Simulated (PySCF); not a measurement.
## C₅H₇P: NMR shielding calculation

- system: C₅H₇P
- method: GIAO wB97X-D/pcSseg-1 NMR shielding, non-relativistic, gas phase (PySCF 2.14.0)

The geometry comes from this level: GFN2-xTB. Figures and captions count atoms from 1; the log counts them from 0 in places.

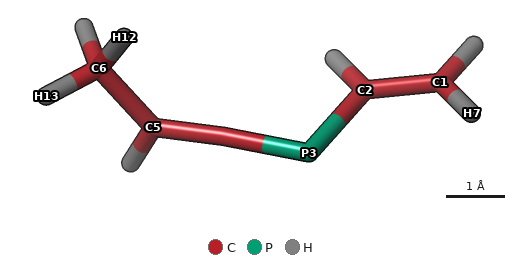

Fig. 1: The structure (stick view, seen at a tilt; atoms are numbered from 1 in the order of the input). Bond lengths as drawn: C–C 1.30 to 1.50 Å, C–H 1.08 to 1.09 Å and C–P 1.64 to 1.82 Å.

**Input**
```
{"job": {"kind": "nmr", "xc": "wB97X-D", "basis": "pcSseg-1", "pop": true}, "charge": 0, "multiplicity": 1}
C      3.309815     0.251814    -0.277347
C      2.001618     0.112319    -0.445552
P      1.038323    -1.129499     0.476467
C     -0.451091    -0.797545    -0.130421
C     -1.677070    -0.618575    -0.520362
C     -2.654144     0.318671     0.124875
H      3.858652    -0.362590     0.418004
H      3.883141     0.983368    -0.824258
H      1.456721     0.733182    -1.144954
H     -2.051328    -1.144790    -1.393918
H     -2.923448     1.113721    -0.570514
H     -2.231751     0.761414     1.023191
H     -3.563827    -0.221004     0.385813
```

The first line tells a small driver script what to run in PySCF; the rest is the geometry in Å.

Command:
```bash
OMP_NUM_THREADS=1 python <driver script> task.json out
```

**Output**
```
coarse grid: 11400 points
cycle   1  E = -535.8327280434  dE =  7.892e-01  |g| = 2.277e-01  |ddm| = 3.341e+00
cycle   2  E = -535.8489497278  dE = -1.622e-02  |g| = 1.065e-01  |ddm| = 4.188e-01
cycle   3  E = -535.8518370933  dE = -2.887e-03  |g| = 3.527e-02  |ddm| = 1.185e-01
cycle   4  E = -535.8522439852  dE = -4.069e-04  |g| = 9.744e-03  |ddm| = 5.897e-02
cycle   5  E = -535.8522793100  dE = -3.532e-05  |g| = 4.717e-03  |ddm| = 1.772e-02
cycle   6  E = -535.8522870971  dE = -7.787e-06  |g| = 1.384e-03  |ddm| = 7.442e-03
final grid: 105576 points
cycle   7  E = -535.8962225170  dE = -1.412e-04  |g| = 5.427e-03  |ddm| = 4.208e-02
cycle   8  E = -535.8962227152  dE = -1.982e-07  |g| = 5.601e-03  |ddm| = 1.247e-02
cycle   9  E = -535.8962311294  dE = -8.414e-06  |g| = 9.250e-04  |ddm| = 5.696e-03
cycle  10  E = -535.8962313786  dE = -2.492e-07  |g| = 3.101e-04  |ddm| = 1.458e-03
cycle  11  E = -535.8962314144  dE = -3.588e-08  |g| = 1.342e-04  |ddm| = 5.816e-04
cycle  12  E = -535.8962314206  dE = -6.151e-09  |g| = 4.716e-05  |ddm| = 1.866e-04
cycle  13  E = -535.8962314220  dE = -1.430e-09  |g| = 1.873e-05  |ddm| = 1.303e-04
cycle  14  E = -535.8962314222  dE = -1.880e-10  |g| = 5.331e-06  |ddm| = 4.621e-05
```

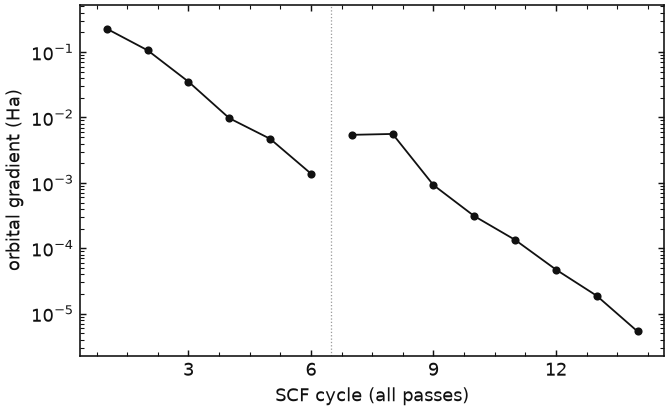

Fig. 2: Convergence of the self-consistent field: orbital gradient against the SCF cycle. The dotted line marks the change from a coarse to the final integration grid. The first 6 cycles use a coarse grid, the final grid takes over at cycle 7, and the field converges after 14 cycles in all.

```
converged SCF energy = -535.8962314222

GIAO shielding tensors (ppm)
atom      isotropic    diamagn.    paramagn.     s11        s22        s33       span
  0 C       49.550     252.615    -203.065    -75.314     59.780    164.184    239.498
  1 C       33.899     262.770    -228.872    -76.483     33.870    144.309    220.792
  2 P      249.086     969.708    -720.622     99.485    204.344    443.430    343.945
  3 C      -83.919     266.386    -350.306   -168.793    -56.210    -26.755    142.038
  4 C       72.398     261.201    -188.803    -34.566     98.862    152.898    187.464
  5 C      167.098     247.861     -80.763    158.201    160.746    182.349     24.148
  6 H       25.692      30.355      -4.663     21.911     25.394     29.770      7.859
  7 H       25.689      29.018      -3.329     22.257     25.078     29.733      7.476
  8 H       24.906      34.787      -9.881     22.166     23.692     28.860      6.694
  9 H       25.515      30.940      -5.425     23.514     25.436     27.594      4.079
 10 H       29.779      29.397       0.382     25.903     27.799     35.635      9.733
 11 H       29.950      31.026      -1.076     26.546     29.156     34.149      7.604
 12 H       29.998      27.703       2.295     26.113     27.606     36.275     10.162
```

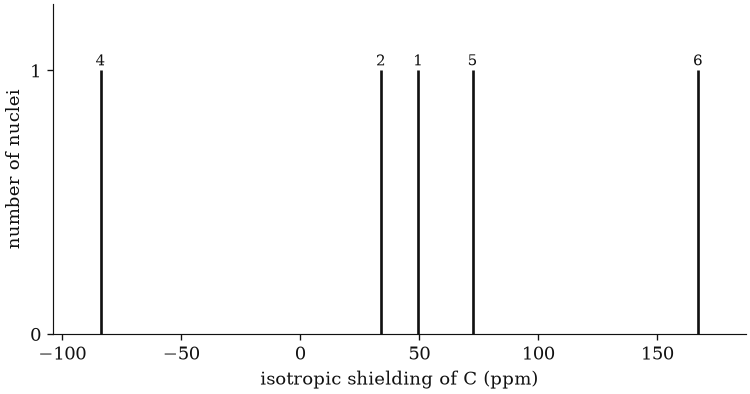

Fig. 3: Isotropic shieldings of the carbon nuclei in this fixed geometry, labelled by atom number; shielding grows to the right, so chemical shift grows to the left. The least shielded is C4 (−83.9 ppm), the most shielded C6 (167.1 ppm).

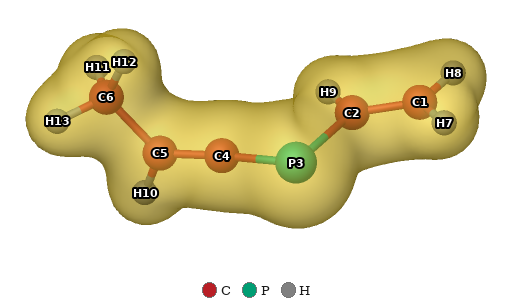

Fig. 4: Isosurface of the total electron density at 0.2 e/Å³ (yellow), seen at a tilt. At this value the surface is in one piece. On the grid the lowest density along these lines, outside the cores, is 2.4 e/Å³ (C–C, 1.30 Å), 1.2 e/Å³ (C–P, 1.64 Å), 1.9 e/Å³ (C–H, 1.08 Å) and 1.7 e/Å³ (C–C, 1.50 Å).

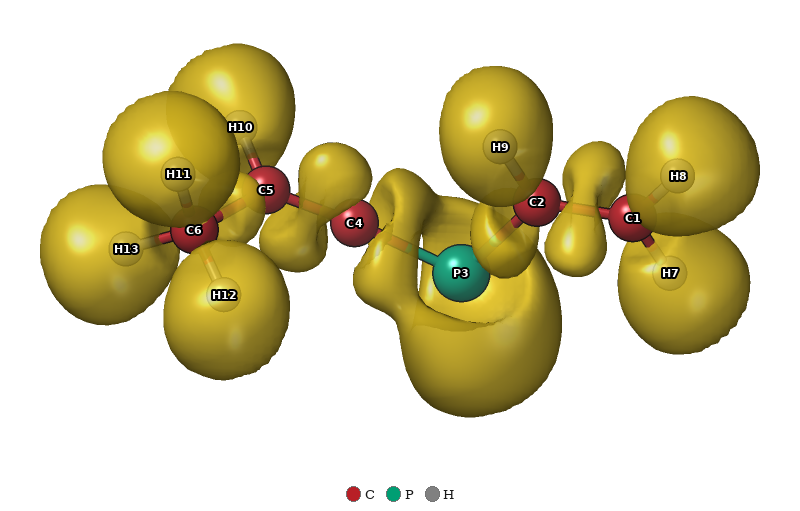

Fig. 5: Isosurface of the electron localisation function at 0.75 (yellow), seen from the side. Only the valence region is drawn (cores and ρ < 0.01 e/Å³ removed). Values along the shortest contacts: C–C (1.30 Å): the ELF peaks at about 0.95 between the atoms; a multiple bond by its length, whose ELF region spreads away from the axis.

**Summary**

```json
{"quantity": "outcome", "value": "converged"}
{"quantity": "total energy", "value": "−535.896231 hartree"}
{"quantity": "HOMO", "value": "−8.47 eV"}
{"quantity": "LUMO", "value": "0.24 eV"}
{"quantity": "dipole moment", "value": "1.67 D"}
{"quantity": "isotropic shielding, C", "value": "−83.9 to 167.1 ppm"}
{"quantity": "isotropic shielding, P", "value": "249.1 ppm"}
{"quantity": "isotropic shielding, H", "value": "24.9 to 30.0 ppm"}
{"quantity": "hardware", "value": "1 CPU thread, shared host"}
{"quantity": "wall time", "value": "17 s"}
{"quantity": "peak memory", "value": "0.71 GiB"}
```

**Remarks**

Settings chosen away from the usual ones: wB97X-D/pcSseg-1.

Hardware used: one thread of Arm Neoverse V2. The machine was shared with other jobs.
